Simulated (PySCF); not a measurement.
**SiH3BrO2: excited-state calculation**

The run: excited-state calculation of SiH3BrO2. Method and program: TDA (BLYP)/6-31G, RKS (PySCF 2.14.0).

The geometry comes from this level: PBE0-D4/def2-TZVP.

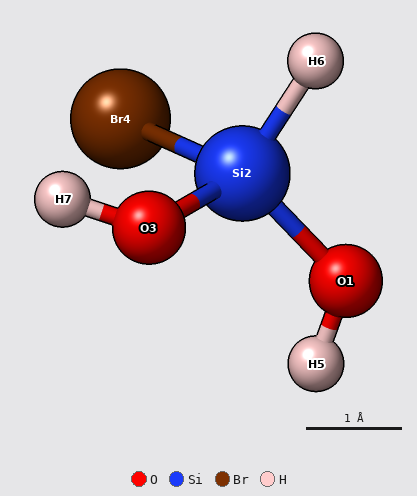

Figure 1. The structure as given in the input (ball-and-stick view, seen at a tilt; atoms are numbered from 1 in the order of the input). Bond lengths as drawn: Br–Si 2.23 Å, H–O 0.96 Å, H–Si 1.47 Å and O–Si 1.62 to 1.63 Å.

Input (calc.py)
```python
# O[SiH](O)Br
from pyscf import gto, dft, tdscf

mol = gto.M(
    atom='input.xyz',
    verbose=3,
    spin=0,
    basis='6-31g',
    max_memory=1860,
)

mf = dft.RKS(mol, xc='blyp')
mf.grids.level = 4
mf.conv_tol = 1e-10
mf.kernel()
if not mf.converged:
    mf = mf.newton().run(mf.mo_coeff, mf.mo_occ)

e_final = mf.e_tot
print('E(%s) = %.9f' % ('BLYP', e_final))

td = tdscf.TDA(mf)
td.nstates = 3
td.kernel()
td.analyze()
roots = td.e * 27.211386
osc = td.oscillator_strength()
print('state   eV      nm      f')
for i, (w, f) in enumerate(zip(roots, osc), 1):
    print('%3d %9.4f %8.1f %9.5f' % (i, w, 1239.842 / w, f))
```

File input.xyz
```
7

O      0.103900     1.557700    -0.261800
Si     0.123700     0.058100     0.354300
O      0.760300    -0.978400    -0.731700
Br    -1.927700    -0.665500     0.845400
H     -0.311100     1.697600    -1.115000
H      0.886100     0.139000     1.607900
H      0.426000    -1.876500    -0.744900
```

Run on 1 thread of Arm Neoverse N1, 98 GiB of memory available, shared host.

Launched with:
```bash
OMP_NUM_THREADS=1 python calc.py
```

What the program printed
```
converged SCF energy = -3015.49413031993
E(BLYP) = -3015.494130320
Excitation energies (eV)
[6.84059963 6.93388772 7.33902331]

** Singlet excitation energies and oscillator strengths **
state   eV      nm      f
  1    6.8406    181.2   0.01632
  2    6.9339    178.8   0.02512
  3    7.3390    168.9   0.01403
```

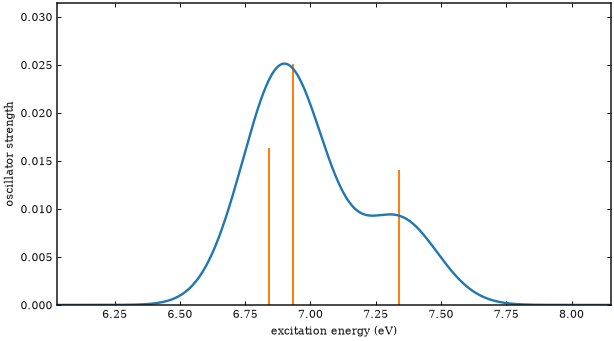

Figure 2. Computed excitations as sticks (degenerate states added up, dark ones marked on the axis), with a Gaussian envelope of 0.35 eV full width at half maximum, scaled to the tallest. Of the 3 states the lowest lies at 6.84 eV (f = 0.016); the strongest line is at 6.93 eV, or 179 nm (f = 0.025).

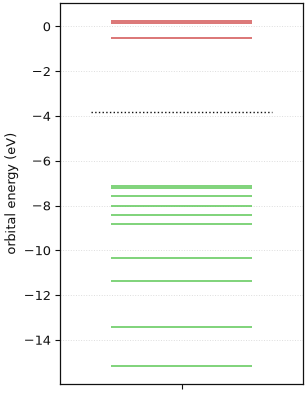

Figure 3. Orbital energies near the frontier; the dotted line parts filled from empty levels, and levels within 0.02 eV of each other stand side by side. Highest filled −7.14 eV, lowest empty −0.53 eV, 6.61 eV apart.

Summary

- outcome: converged
- total energy: −3015.494130 hartree
- basis functions: 64
- HOMO: −7.14 eV
- LUMO: −0.53 eV
- dipole moment: 1.55 D
- lowest excitation: 6.84 eV
- wall time: 64 s
- peak memory: 0.49 GiB
